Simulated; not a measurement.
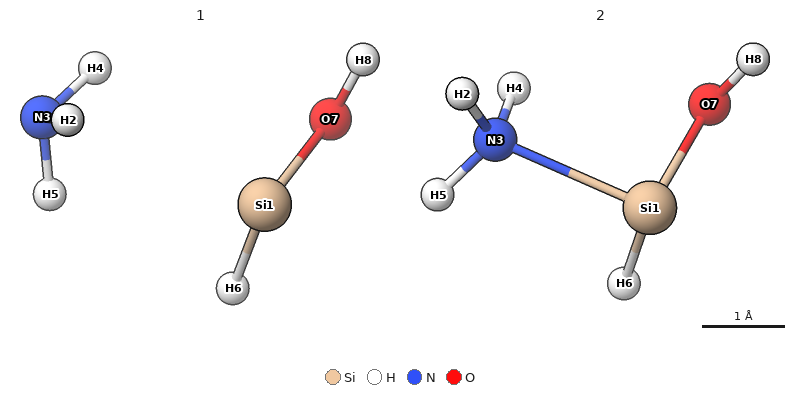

Two geometries of SiNH5O, drawn at one scale. One is the start of a relaxation, the other its converged end. Style: ball-and-stick. Shown face on.

Level of theory: RKS PBE/def2-SVP. (no spin polarisation; force threshold 0.03 eV/Å; at most 50 steps)

### Which one is relaxed?

Structure 2 is the relaxed one. The run was meant to prepare an end point of a later path (reaction) calculation, from a guessed geometry; whether the relaxed structure still is that end point isn't judged here. The atom that moves furthest after the best rigid fit is N3 (0.72 Å). Largest moves by element: N 0.72 Å, H 0.37 Å, O 0.32 Å, Si 0.21 Å. Among the contacts that change: Si1–N3 3.011 → 2.124 Å, Si1–O7 1.703 → 1.744 Å, H2–N3 1.042 → 1.029 Å, N3–H4 1.027 → 1.033 Å. New bonds form, among them: Si1–N3 (3.01 → 2.12 Å). Over 18 geometry steps the energy falls by 64.1 kJ/mol. Largest force component: 0.56 eV/Å at the start, 0.027 eV/Å at the end. The run took 35 s on 1 thread of Arm Neoverse V1, with other jobs on the host, peak memory 0.13 GiB.

Limits of the set-up: the start holds two separate molecules, 2.5 Å apart at their closest, whose relative position is a soft coordinate and is computed without a dispersion correction.
